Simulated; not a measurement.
Input of the run:

```
crystal:
  lattice:
    - [3.7500005926, 0.0, 0.0]
    - [0.0, 3.7500005926, 0.0]
    - [0.0, 0.0, 3.7500005926]
  atoms:
    - { symbol: La, position: [0.0, 0.0, 0.0] }
    - { symbol: Zn, position: [0.5, 0.5, 0.5] }
basis:
  ecutwfc: 420
  ecutrho_ratio: 4
kpoints:
  mp_grid: { grid: [6, 6, 6] }
hamiltonian:
  xc: pbe
  hubbard:
    sites: [{ species: La, l: f, u_eff: linear-response }]
    lr: { qmesh: [2, 2, 2] }
    projectors: atomic
scf:
  occupations: { method: gaussian, width: 0.05 }
output:
  forces: true
  stress: true
  eigenvalues: true
  populations: true
  hubbard: { sites: [{ species: La, l: f }] }
  dos: { projected: true, de: 0.02 }
  write_density: true
  write_potential: true
  elf: true
  volumetric_format: npy
```

Command:
```bash
dft run input.yaml --threads 4 --pin off --max-ram 6144MiB --backend cpu --events-out ev --progress --plain --runs-dir out
```

What does the calculation give for the electronic structure?

It is a metal. The density of states at the Fermi level isn't well fixed here: it changes fast, and within 0.3 eV it runs from 1.5 to 3.2 per eV and cell. By projected weight, the states within 0.3 eV of the Fermi level are La 5d almost alone. Over the range shown, the centre of the Zn 3d weight lies 6.8 eV below the Fermi level, and the shell is essentially full.

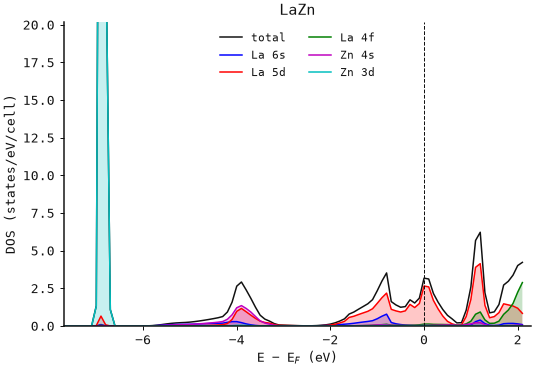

Density of states. Energies are counted from the Fermi level. The partial curves are projected on Löwdin-orthogonalised atomic shells.

Run time: the run behind this (2 atoms in its input) needed 7.1 s on 4 threads of Arm Neoverse V1, with a peak memory of 0.4 GiB. The host was shared, so the time is rough. The program was a development build.
